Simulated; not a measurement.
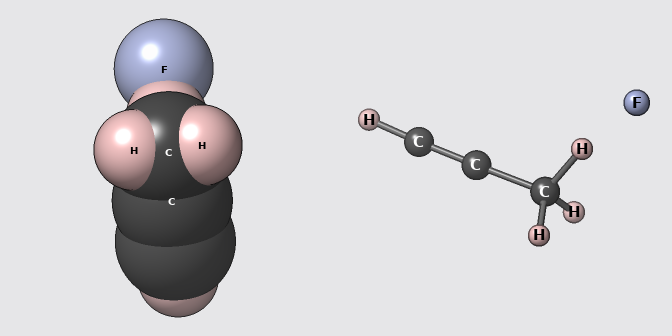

Both panels show the same species.

Charge −1, singlet. Computed geometry: PBE0-D4/def2-TZVPD optimisation. No frequency run is at hand to confirm it as a minimum.

### What is the molecular formula?

C3H4F(-), 8 atoms: 3 carbon, 4 hydrogen and 1 fluorine. Judged by distances it falls into 2 fragments: C3H4, F.

### Give the symmetry (Schoenflies symbol).

Cs.

### How many bonds of each kind are drawn?

4 C–H, 2 C–C. Sticks follow a distance rule.

### How many atoms are distinct by symmetry?

7: 1 C, 1 C, 1 C, 1 F, 1 H, 1 H, 2 H.

Cost: the PBE0-D4/def2-TZVPD run behind this (8 atoms in its input) took 37 s on 2 threads of Arm Neoverse V2. The host was shared, so the time is rough. The program was a development build.
